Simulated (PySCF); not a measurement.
# IrF₆ (-2): ligand-field states

What do calculations give for the ligand-field states of IrF₆ (-2)?

Computed with PySCF 2.14.0 and routines of our own; the level stands in each step. Atoms count from 0.

## Step 1: The starting structure

7 atoms, charge -2, states of the metal's open shell are computed; geometry from: model geometry, bond lengths from ionic radii.

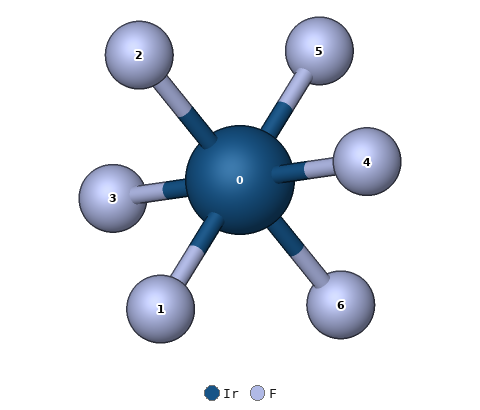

The starting geometry (iridium blue, fluorine light blue); sticks join atoms by distance alone.

## Step 2: Ligand-field states: state-averaged CASSCF in water

Job settings and geometry (Å):

```
{"job": {"kind": "lf", "basis": {"metal": "x2c-TZVPall", "ligand": "x2c-SVPall"}, "nevpt": true, "solvent": "water"}, "charge": -2, "metal": "Ir", "open_shell": "d5"}
Ir     0.000000     0.000000     0.000000
F      1.361180    -0.785878     1.111400
F      0.000000     1.571756     1.111400
F     -1.361180    -0.785878     1.111400
F      1.361180     0.785878    -1.111400
F     -1.361180     0.785878    -1.111400
F     -0.000000    -1.571756    -1.111400
```

Method: state-averaged CASSCF of the metal d shell, SC-NEVPT2 on the averaged canonical orbitals, state-interaction spin-orbit coupling.

The run is started by

```sh
OMP_NUM_THREADS=1 python lf_run.py task.json out
```

This one command runs all jobs of the session in turn.

The program printed:

```text
basis functions 165, electrons 133, active (5e, 5o)
stage 1: DIIS on the effective Fock matrix, level shift 0.30
cycle   1  E = -18418.7334615511  dE = -1.842e+04  max|g| = 2.969e+00
cycle   2  E = -18421.2637521112  dE = -2.530e+00  max|g| = 1.586e+00
cycle   3  E = -18422.9986029372  dE = -1.735e+00  max|g| = 7.343e-01
cycle   4  E = -18423.3276978642  dE = -3.291e-01  max|g| = 8.342e-02
cycle   5  E = -18423.3377921243  dE = -1.009e-02  max|g| = 4.516e-02
cycle   6  E = -18423.3410578004  dE = -3.266e-03  max|g| = 1.083e-02
cycle   7  E = -18423.3414445977  dE = -3.868e-04  max|g| = 7.174e-03
cycle   8  E = -18423.3415108473  dE = -6.625e-05  max|g| = 3.699e-03
cycle   9  E = -18423.3415372573  dE = -2.641e-05  max|g| = 1.840e-03
cycle  10  E = -18423.3415404239  dE = -3.167e-06  max|g| = 8.725e-04
cycle  11  E = -18423.3415414317  dE = -1.008e-06  max|g| = 6.047e-04
cycle  12  E = -18423.3415418718  dE = -4.401e-07  max|g| = 3.447e-04
cycle  13  E = -18423.3415419892  dE = -1.174e-07  max|g| = 2.174e-04
cycle  14  E = -18423.3415420339  dE = -4.469e-08  max|g| = 1.380e-04
cycle  15  E = -18423.3415420534  dE = -1.951e-08  max|g| = 7.711e-05
cycle  16  E = -18423.3415420592  dE = -5.806e-09  max|g| = 4.488e-05
cycle  17  E = -18423.3415420611  dE = -1.837e-09  max|g| = 2.812e-05
cycle  18  E = -18423.3415420618  dE = -7.058e-10  max|g| = 1.742e-05
cycle  19  E = -18423.3415420620  dE = -2.619e-10  max|g| = 1.111e-05
cycle  20  E = -18423.3415420622  dE = -1.091e-10  max|g| = 7.120e-06
converged average energy = -18423.3415420622

 mult deg   label        CASSCF/cm-1   NEVPT2/cm-1
   2   3   2T2g                0.0           0.0
   4   3   4T1g            19945.9       24164.0
   4   3   4T2g            25897.6       28641.4
   2   3   2T1g            29715.8       33068.6
   2   1   2A2g            30126.4       33648.1
   2   3   2T2g            32374.1       35533.2
   2   2   2Eg             34147.8       36907.4
   6   1   6A1g            29996.5       40490.5
   2   3   2T1g            39600.8       41046.0
   2   3   2T2g            40752.2       41232.5
   2   1   2A1g            44378.7       44470.2
   2   2   2Eg             50787.3       51931.7
   4   1   4A1g            50158.4       57915.2
   4   2   4Eg             51424.7       58897.3
   4   3   4T2g            53795.8       61052.0
   4   2   4Eg             56082.7       61867.0
   2   1   2A1g            60098.8       66775.9
   2   3   2T2g            62446.7       68485.5
   4   1   4A2g            66044.8       68708.1
   4   3   4T1g            63797.5       69376.3
   2   2   2Eg             64509.8       69818.6
   2   3   2T2g            67152.8       72124.1
   2   3   2T1g            67443.7       72355.1
   2   1   2A2g            69392.7       73270.8
   2   3   2T1g            69722.9       73370.3
   2   1   2A1g            71870.4       74868.7
   2   2   2Eg             72318.1       75154.5
   2   3   2T1g            75836.6       79711.3
   2   3   2T2g            79334.5       81693.9
   2   2   2Eg             81836.4       82437.8
   2   3   2T1g            92358.5       92056.3
   2   3   2T2g            95667.8       95437.3
   4   3   4T1g            88755.1       97699.7
   4   3   4T2g            94964.8      102297.7
   2   3   2T1g            98940.7      105808.4
   2   1   2A2g            98732.3      106819.6
   2   3   2T2g           104085.8      108738.6
   2   2   2Eg            103900.8      110352.8
   2   3   2T2g           109017.3      114032.2
   2   3   2T1g           113456.8      116163.9
   2   1   2A1g           114309.9      117860.0
   2   2   2Eg            127418.1      127867.2
   2   3   2T2g           140376.7      147397.6

spin-orbit levels / cm-1
      0.00  x2  2T2g 0.91 4T1g 0.06
   7626.16  x2  2T2g 0.93 4T1g 0.04
   7626.25  x2  2T2g 0.93 4T1g 0.04
  26514.94  x2  4T1g 0.68 4T2g 0.15 6A1g 0.05
  26515.38  x2  4T1g 0.68 4T2g 0.15 6A1g 0.05
  29154.68  x2  4T1g 0.80 6A1g 0.08 2T2g 0.05
  30260.79  x2  4T1g 0.81 4T2g 0.13
  30261.32  x2  4T1g 0.81 4T2g 0.13
  31480.11  x2  4T1g 0.83 4T2g 0.13
  34402.75  x2  4T2g 0.81 4T1g 0.12
  34838.32  x2  4T2g 0.58 4T1g 0.20 2T1g 0.12
  34838.66  x2  4T2g 0.58 4T1g 0.20 2T1g 0.12
  34966.42  x2  4T2g 0.70 2A2g 0.16 2T2g 0.05
  34983.17  x2  4T2g 0.72 2T2g 0.16 4T1g 0.06
  34983.50  x2  4T2g 0.72 2T2g 0.16 4T1g 0.06
  37298.70  x2  2T1g 0.65 4T2g 0.19 2Eg 0.08
  37299.06  x2  2T1g 0.65 4T2g 0.19 2Eg 0.08
  39517.47  x2  2T2g 0.46 2A2g 0.42 2T2g 0.05
  40551.96  x2  2T1g 0.77 2T1g 0.14 2A1g 0.04
  42868.61  x2  2T2g 0.39 2A2g 0.33 4T2g 0.22
  43301.30  x2  2T2g 0.54 2T2g 0.22 4T2g 0.07
  43301.34  x2  2T2g 0.54 2T2g 0.22 4T2g 0.07
  44372.58  x2  2Eg 0.67 2T2g 0.16
  44372.90  x2  2Eg 0.67 2T2g 0.16
  45351.98  x2  2T1g 0.26 2T2g 0.24 2T2g 0.18
  45352.39  x2  2T1g 0.26 2T2g 0.24 2T2g 0.18
  48267.92  x2  2T1g 0.71 2T1g 0.16 2A1g 0.05
  48530.29  x2  6A1g 0.87 4T1g 0.08
  48594.76  x4  6A1g 0.84 4T1g 0.09 4T1g 0.03
```

It took 27 s on 1 thread of Arm Neoverse V2, shared host; peak memory 0.45 GiB.

Warnings kept with the result: strongly covalent, metal-shell active space is small for this complex.

In short:

| quantity | value |
| --- | --- |
| spin-orbit constant ζ | 4096 cm⁻¹ |

Powder susceptibility:

| T (K) | χT (cm³ K/mol) | μ(eff) |
| --- | --- | --- |
| 2 | 0.383 | 1.75 |
| 5 | 0.383 | 1.75 |
| 10 | 0.384 | 1.75 |
| 20 | 0.385 | 1.76 |
| 30 | 0.387 | 1.76 |
| 50 | 0.390 | 1.77 |
| 75 | 0.394 | 1.78 |
| 100 | 0.398 | 1.78 |
| 150 | 0.406 | 1.80 |
| 200 | 0.414 | 1.82 |
| 250 | 0.423 | 1.84 |
| 300 | 0.431 | 1.86 |

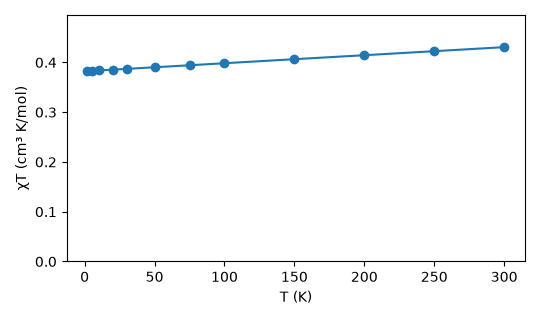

χT against temperature.

Orbitals, density, ELF and potential are computed afterwards from the orbital file.

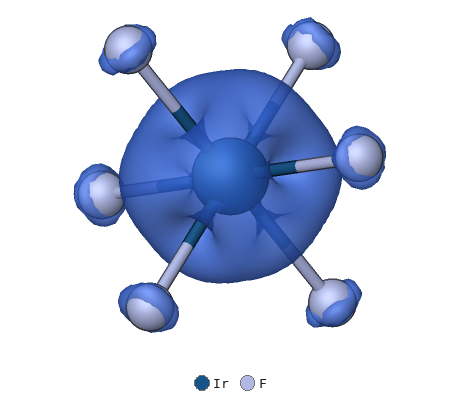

Spin density at ±0.04 e/Å³ (alpha excess blue, beta excess red).

In these pictures sticks join atoms by distance alone, so bonds to metals can be missing or extra.

## Step 3: Ligand-field states: state-averaged CASSCF (polar angle and twist at [50, 60]°) in water

Job settings and geometry (Å):

```
{"job": {"kind": "lf", "basis": {"metal": "x2c-TZVPall", "ligand": "x2c-SVPall"}, "nevpt": true, "solvent": "water", "reuse": true}, "charge": -2, "metal": "Ir", "open_shell": "d5"}
Ir     0.000000     0.000000     0.000000
F      1.277072    -0.737318     1.237366
F      0.000000     1.474636     1.237366
F     -1.277072    -0.737318     1.237366
F      1.277072     0.737318    -1.237366
F     -1.277072     0.737318    -1.237366
F     -0.000000    -1.474636    -1.237366
```

Level: state-averaged CASSCF of the metal d shell, SC-NEVPT2 on the averaged canonical orbitals, state-interaction spin-orbit coupling.

The program printed:

```text
basis functions 165, electrons 133, active (5e, 5o)
start from the orbitals of the previous structure
stage 1: DIIS on the effective Fock matrix, level shift 0.30
cycle   1  E = -18422.3230752509  dE = -1.842e+04  max|g| = 2.809e+01
cycle   2  E = -18423.2677951081  dE = -9.447e-01  max|g| = 3.219e-01
cycle   3  E = -18423.3226228494  dE = -5.483e-02  max|g| = 8.101e-02
cycle   4  E = -18423.3286362445  dE = -6.013e-03  max|g| = 3.711e-02
cycle   5  E = -18423.3298795786  dE = -1.243e-03  max|g| = 1.760e-02
cycle   6  E = -18423.3301093248  dE = -2.297e-04  max|g| = 7.512e-03
cycle   7  E = -18423.3301736503  dE = -6.433e-05  max|g| = 3.695e-03
cycle   8  E = -18423.3301869736  dE = -1.332e-05  max|g| = 1.619e-03
cycle   9  E = -18423.3301897768  dE = -2.803e-06  max|g| = 7.690e-04
cycle  10  E = -18423.3301903855  dE = -6.087e-07  max|g| = 3.912e-04
cycle  11  E = -18423.3301905366  dE = -1.511e-07  max|g| = 1.956e-04
cycle  12  E = -18423.3301905662  dE = -2.950e-08  max|g| = 9.336e-05
cycle  13  E = -18423.3301905735  dE = -7.341e-09  max|g| = 4.277e-05
cycle  14  E = -18423.3301905753  dE = -1.764e-09  max|g| = 1.882e-05
cycle  15  E = -18423.3301905757  dE = -4.620e-10  max|g| = 8.134e-06
converged average energy = -18423.3301905757

 mult deg   label        CASSCF/cm-1   NEVPT2/cm-1
   2   1   2A1g                0.0           0.0
   2   2   2Eg              -137.0         116.6
   4   1   4A2g            19608.6       24153.4
   4   2   4Eg             19807.8       24349.8
   4   1   4A1g            24829.5       27988.9
   4   2   4Eg             26211.6       29333.9
   2   1   2A2g            29131.4       32826.4
   2   2   2Eg             29714.5       33392.7
   2   1   2A2g            30112.6       33935.3
   2   2   2Eg             31929.4       35312.4
   2   1   2A1g            32432.1       35980.7
   2   2   2Eg             34090.9       37239.5
   2   1   2A1g            39147.3       40112.3
   2   2   2Eg             38864.9       40782.6
   6   1   6A1g            30020.6       41013.6
   2   2   2Eg             41098.4       41938.9
   2   1   2A2g            40535.3       42303.0
   2   1   2A1g            44225.8       44700.0
   2   2   2Eg             50698.2       52184.5
   4   1   4A1g            50077.7       58332.3
   4   2   4Eg             51121.6       59134.4
   4   2   4Eg             53259.9       61069.2
   4   2   4Eg             55716.7       62008.6
   4   1   4A1g            54954.6       62466.4
   2   1   2A1g            60068.7       67192.6
   2   2   2Eg             62209.4       68778.1
   2   1   2A1g            62360.5       68788.4
   4   1   4A2g            62738.3       68881.9
   4   1   4A2g            65944.5       69242.3
   2   2   2Eg             63976.1       69798.6
   4   2   4Eg             64641.2       70693.3
   2   2   2Eg             65993.8       71602.5
   2   1   2A2g            66695.6       71697.1
   2   2   2Eg             67723.4       73036.1
   2   1   2A2g            68473.6       73114.1
   2   1   2A1g            68594.7       73821.7
   2   2   2Eg             70179.4       74195.5
   2   1   2A1g            71143.9       74681.7
   2   1   2A2g            70283.2       74760.1
   2   2   2Eg             71772.5       75191.1
   2   1   2A2g            74292.0       78856.5
   2   2   2Eg             76892.2       81048.5
   2   2   2Eg             78451.5       81419.4
   2   1   2A1g            80422.7       83152.5
   2   2   2Eg             81831.2       83169.7
   2   2   2Eg             91205.9       91238.9
   2   1   2A2g            94085.6       93970.4
   2   1   2A1g            94133.5       94240.2
   4   2   4Eg             87826.9       97433.0
   2   2   2Eg             96169.9       97704.5
   4   1   4A2g            90616.0       99919.5
   4   2   4Eg             95154.2      103144.9
   4   1   4A1g            95951.5      103830.8
   2   2   2Eg             98584.2      105447.7
   2   1   2A2g            98278.7      107082.7
   2   1   2A2g           100688.0      107769.8
   2   2   2Eg            101949.5      108001.4
   2   1   2A1g           102428.7      108424.8
   2   2   2Eg            107058.7      112794.9
   2   1   2A1g           108472.2      114405.8

spin-orbit levels / cm-1
      0.00  x2  2Eg 0.64 2A1g 0.27 4Eg 0.04
   7194.38  x2  2A1g 0.65 2Eg 0.28
   7950.51  x2  2Eg 0.93
  26305.63  x2  4Eg 0.60 4Eg 0.13 4A2g 0.09
  26855.50  x2  4Eg 0.38 4A2g 0.32 4A1g 0.09
  29119.01  x2  4Eg 0.42 4A2g 0.37 6A1g 0.07
  30020.83  x2  4Eg 0.41 4A2g 0.41 4A1g 0.06
  30478.93  x2  4Eg 0.62 4A2g 0.19 4Eg 0.08
  31512.13  x2  4Eg 0.63 4A2g 0.17 4Eg 0.08
  33717.26  x2  4A1g 0.61 4Eg 0.14 2A2g 0.06
  34549.00  x2  4A1g 0.68 4A2g 0.13 2Eg 0.08
  34794.96  x2  4Eg 0.72 2Eg 0.10 4A1g 0.03
  35024.37  x2  4Eg 0.68 2Eg 0.07 4Eg 0.07
  35388.10  x2  4Eg 0.64 4Eg 0.13 2A2g 0.05
  35981.59  x2  4Eg 0.67 4Eg 0.11 2A2g 0.07
  37073.91  x2  2Eg 0.70 4Eg 0.08 4A1g 0.06
  37570.70  x2  2A2g 0.47 4Eg 0.17 2Eg 0.12
  39626.71  x2  2A2g 0.36 2Eg 0.34 2A1g 0.09
  40684.72  x2  2Eg 0.55 2A2g 0.17 2Eg 0.09
  42755.91  x2  2A2g 0.32 2Eg 0.29 4Eg 0.15
  43104.91  x2  2Eg 0.58 2Eg 0.16 4Eg 0.05
  43360.38  x2  2A1g 0.40 2A1g 0.20 2Eg 0.10
  44295.11  x2  2Eg 0.77 2Eg 0.07 2Eg 0.04
  44502.64  x2  2Eg 0.36 2A1g 0.23 2Eg 0.08
  45435.19  x2  2Eg 0.36 2Eg 0.33 2Eg 0.13
  45489.36  x2  2Eg 0.42 2A1g 0.12 2Eg 0.09
  48376.10  x2  2Eg 0.55 2A2g 0.07 2A2g 0.07
  48663.52  x2  6A1g 0.86 4A2g 0.04 4Eg 0.04
  48827.26  x2  6A1g 0.82 4Eg 0.04 4A2g 0.03
  49164.88  x2  6A1g 0.83 4Eg 0.08
```

Wall time 17 s (1 thread of Arm Neoverse V2, shared host); peak memory 0.49 GiB.

Warnings kept with the result: strongly covalent, metal-shell active space is small for this complex; spin Hamiltonian not valid, low-lying orbital states.

From this job:

| quantity | value |
| --- | --- |
| spin-orbit constant ζ | 4083 cm⁻¹ |

Powder susceptibility:

| T (K) | χT (cm³ K/mol) | μ(eff) |
| --- | --- | --- |
| 2 | 0.390 | 1.76 |
| 20 | 0.392 | 1.77 |
| 100 | 0.405 | 1.80 |
| 300 | 0.438 | 1.87 |

## Step 4: Ligand-field states: state-averaged CASSCF (polar angle and twist at [59, 60]°) in water

Job settings and geometry (Å):

```
{"job": {"kind": "lf", "basis": {"metal": "x2c-TZVPall", "ligand": "x2c-SVPall"}, "nevpt": true, "solvent": "water", "reuse": true}, "charge": -2, "metal": "Ir", "open_shell": "d5"}
Ir     0.000000     0.000000     0.000000
F      1.428983    -0.825024     0.991448
F      0.000000     1.650047     0.991448
F     -1.428983    -0.825024     0.991448
F      1.428983     0.825024    -0.991448
F     -1.428983     0.825024    -0.991448
F     -0.000000    -1.650047    -0.991448
```

Level: state-averaged CASSCF of the metal d shell, SC-NEVPT2 on the averaged canonical orbitals, state-interaction spin-orbit coupling.

The program printed:

```text
basis functions 165, electrons 133, active (5e, 5o)
start from the orbitals of the previous structure
stage 1: DIIS on the effective Fock matrix, level shift 0.30
cycle   1  E = -18420.3494263420  dE = -1.842e+04  max|g| = 5.442e+01
cycle   2  E = -18423.1291523611  dE = -2.780e+00  max|g| = 5.579e-01
cycle   3  E = -18423.3056372137  dE = -1.765e-01  max|g| = 1.374e-01
cycle   4  E = -18423.3251916895  dE = -1.955e-02  max|g| = 7.324e-02
cycle   5  E = -18423.3317468180  dE = -6.555e-03  max|g| = 3.853e-02
cycle   6  E = -18423.3328541696  dE = -1.107e-03  max|g| = 1.891e-02
cycle   7  E = -18423.3331432122  dE = -2.890e-04  max|g| = 8.576e-03
cycle   8  E = -18423.3332074060  dE = -6.419e-05  max|g| = 3.518e-03
cycle   9  E = -18423.3332210712  dE = -1.367e-05  max|g| = 1.670e-03
cycle  10  E = -18423.3332239921  dE = -2.921e-06  max|g| = 8.600e-04
cycle  11  E = -18423.3332247764  dE = -7.844e-07  max|g| = 4.329e-04
cycle  12  E = -18423.3332249102  dE = -1.338e-07  max|g| = 2.091e-04
cycle  13  E = -18423.3332249464  dE = -3.616e-08  max|g| = 9.635e-05
cycle  14  E = -18423.3332249573  dE = -1.090e-08  max|g| = 4.491e-05
cycle  15  E = -18423.3332249609  dE = -3.562e-09  max|g| = 2.856e-05
cycle  16  E = -18423.3332249620  dE = -1.150e-09  max|g| = 1.820e-05
cycle  17  E = -18423.3332249624  dE = -3.747e-10  max|g| = 1.294e-05
cycle  18  E = -18423.3332249626  dE = -1.637e-10  max|g| = 9.272e-06
converged average energy = -18423.3332249626

 mult deg   label        CASSCF/cm-1   NEVPT2/cm-1
   2   2   2Eg                 0.0           0.0
   2   1   2A1g             -269.8         141.4
   4   2   4Eg             19632.1       24042.8
   4   1   4A2g            20018.2       24582.1
   4   2   4Eg             25439.1       28492.2
   4   1   4A1g            26308.8       29425.9
   2   2   2Eg             29397.1       32940.7
   2   1   2A2g            29791.9       33584.7
   2   1   2A2g            30173.5       33853.3
   2   1   2A1g            31981.0       35289.6
   2   2   2Eg             32274.8       35688.4
   2   2   2Eg             34071.1       37132.5
   2   1   2A2g            38481.1       40188.6
   6   1   6A1g            30007.9       40891.8
   2   2   2Eg             40116.5       40989.0
   2   2   2Eg             39776.3       41523.8
   2   1   2A1g            41232.7       42125.9
   2   1   2A1g            44184.3       44602.1
   2   2   2Eg             50671.1       52057.5
   4   1   4A1g            50121.9       58260.4
   4   2   4Eg             51267.9       59124.0
   4   1   4A1g            52950.3       60748.1
   4   2   4Eg             54116.9       61624.2
   4   2   4Eg             55766.2       61924.5
   2   1   2A1g            60089.1       67120.6
   2   2   2Eg             62331.5       68672.7
   2   1   2A1g            62387.5       68854.0
   4   1   4A2g            65913.0       69290.2
   2   2   2Eg             63990.3       69697.2
   4   2   4Eg             63703.7       69860.3
   4   1   4A2g            64473.3       70070.0
   2   1   2A2g            66423.5       71512.6
   2   1   2A1g            66227.9       71640.1
   2   2   2Eg             67211.4       72434.0
   2   2   2Eg             67884.3       73006.1
   2   2   2Eg             69435.2       73667.0
   2   1   2A2g            69594.1       74096.5
   2   1   2A2g            70503.7       74464.4
   2   1   2A1g            71234.6       74587.4
   2   2   2Eg             71805.0       75137.7
   2   2   2Eg             75709.1       80031.7
   2   1   2A2g            76934.5       81039.7
   2   2   2Eg             79315.3       81893.3
   2   1   2A1g            78842.9       81911.1
   2   2   2Eg             81647.4       82915.2
   2   1   2A2g            90541.8       90977.8
   2   2   2Eg             92898.4       92336.7
   2   2   2Eg             94894.6       95642.1
   2   1   2A1g            96592.6       96646.4
   4   1   4A2g            87757.7       97191.4
   4   2   4Eg             89343.9       98628.7
   4   1   4A1g            94385.0      102224.4
   4   2   4Eg             95861.2      103705.5
   2   1   2A2g            97710.5      106012.4
   2   2   2Eg             99230.4      106472.0
   2   1   2A2g            99537.2      106945.6
   2   2   2Eg            101854.4      107864.1
   2   1   2A1g           105072.5      110089.4
   2   2   2Eg            105814.0      111921.2
   2   2   2Eg            108888.3      114469.0

spin-orbit levels / cm-1
      0.00  x2  2Eg 0.58 2A1g 0.33 4Eg 0.04
   7187.40  x2  2Eg 0.93
   7969.32  x2  2A1g 0.59 2Eg 0.34
  26328.52  x2  4Eg 0.36 4A2g 0.31 4A1g 0.08
  26779.84  x2  4Eg 0.55 4A2g 0.15 4Eg 0.12
  29017.20  x2  4Eg 0.66 4A2g 0.13 6A1g 0.07
  29987.37  x2  4Eg 0.72 4A2g 0.12 4Eg 0.06
  30493.12  x2  4A2g 0.42 4Eg 0.37 4Eg 0.09
  31502.24  x2  4Eg 0.42 4A2g 0.39 4Eg 0.12
  33957.97  x2  4Eg 0.70 4A1g 0.08 2A1g 0.05
  34350.51  x2  4Eg 0.61 4Eg 0.15 2A2g 0.06
  34806.03  x2  4Eg 0.48 2Eg 0.13 4Eg 0.12
  34913.70  x2  4Eg 0.68 2A1g 0.08 4Eg 0.06
  35335.70  x2  4A1g 0.51 2Eg 0.16 4Eg 0.16
  35750.50  x2  4A1g 0.67 4Eg 0.07 4Eg 0.07
  37160.48  x2  2A2g 0.39 2Eg 0.28 4Eg 0.14
  37680.25  x2  2Eg 0.57 4A1g 0.15 4Eg 0.10
  39535.14  x2  2A2g 0.28 2Eg 0.27 2A1g 0.19
  40635.91  x2  2Eg 0.42 2A2g 0.18 2A2g 0.15
  42770.74  x2  2Eg 0.31 2A2g 0.21 4Eg 0.13
  43146.61  x2  2A1g 0.42 2Eg 0.15 4Eg 0.09
  43430.32  x2  2Eg 0.54 2Eg 0.14 2Eg 0.11
  44215.75  x2  2Eg 0.72 2A1g 0.07
  44689.75  x2  2Eg 0.48 2Eg 0.24 2Eg 0.11
  45200.66  x2  2A2g 0.32 2Eg 0.17 2A1g 0.15
  45519.97  x2  2Eg 0.31 2Eg 0.21 2Eg 0.13
  48208.55  x2  2A2g 0.27 2Eg 0.19 2Eg 0.18
  48608.57  x2  6A1g 0.79 4Eg 0.07 2A2g 0.04
  48870.63  x2  6A1g 0.83 4Eg 0.05 4A2g 0.04
  48957.98  x2  6A1g 0.84 4A2g 0.05
```

It took 18 s on 1 thread of Arm Neoverse V2, shared host; peak memory 0.45 GiB.

Warnings kept with the result: strongly covalent, metal-shell active space is small for this complex.

Key values:

| quantity | value |
| --- | --- |
| spin-orbit constant ζ | 4087 cm⁻¹ |

Powder susceptibility:

| T (K) | χT (cm³ K/mol) | μ(eff) |
| --- | --- | --- |
| 2 | 0.388 | 1.76 |
| 20 | 0.390 | 1.77 |
| 100 | 0.403 | 1.80 |
| 300 | 0.436 | 1.87 |

(Continued in part 2 of 3.)
